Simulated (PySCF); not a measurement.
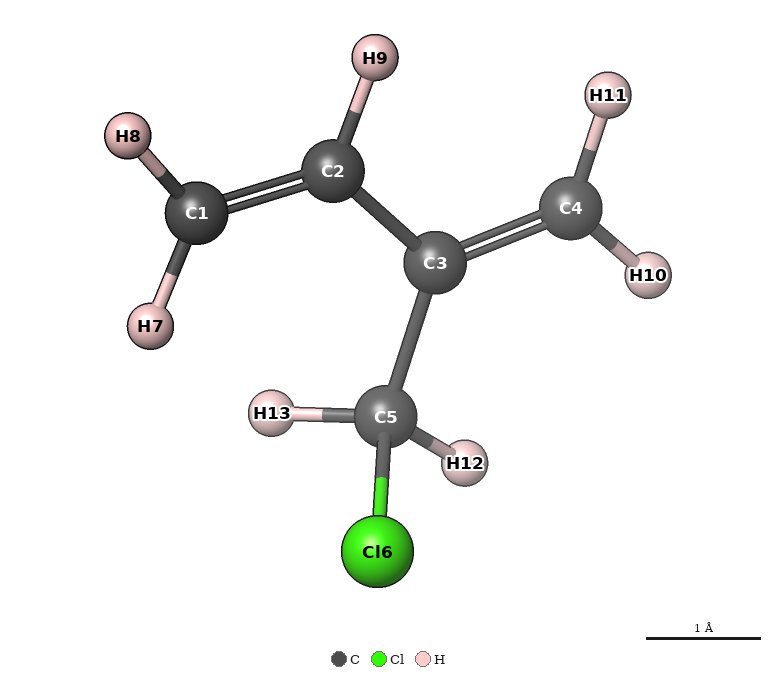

Orthographic view. Atoms fade into the background with distance from the viewer. Computed geometry: PBE0-D3(BJ)/def2-SVP optimisation. No frequency run is at hand to confirm it as a minimum.

Write a Z-matrix (Å, degrees) in the order of the atom numbers, with these reference atoms: 2 to 1; 3 to 2, 1; 4 to 3, 2, 1; 5 to 3, 4, 2; 6 to 5, 3, 4; 7 to 1, 2, 3; 8 to 1, 7, 2; 9 to 2, 1, 8; 10 to 4, 3, 2; 11 to 4, 10, 3; 12 to 5, 3, 4; 13 to 5, 12, 3.

```
C  
C    1   1.339
C    2   1.465   1   126.2
C    3   1.344   2   120.7   1  -179.1
C    3   1.498   4   119.8   2   178.1
Cl   5   1.799   3   112.6   4   111.5
H    1   1.093   2   122.2   3     2.7
H    1   1.092   7   117.0   2  -178.2
H    2   1.096   1   118.8   8     0.4
H    4   1.093   3   121.6   2  -179.8
H    4   1.093  10   117.3   3   179.9
H    5   1.097   3   110.9   4    -7.9
H    5   1.099  12   108.8   3   122.7
```

Run time: the PBE0-D3(BJ)/def2-SVP geometry optimisation behind this (13 atoms in its input) took 32 s (wall time) on one thread (processor not recorded).
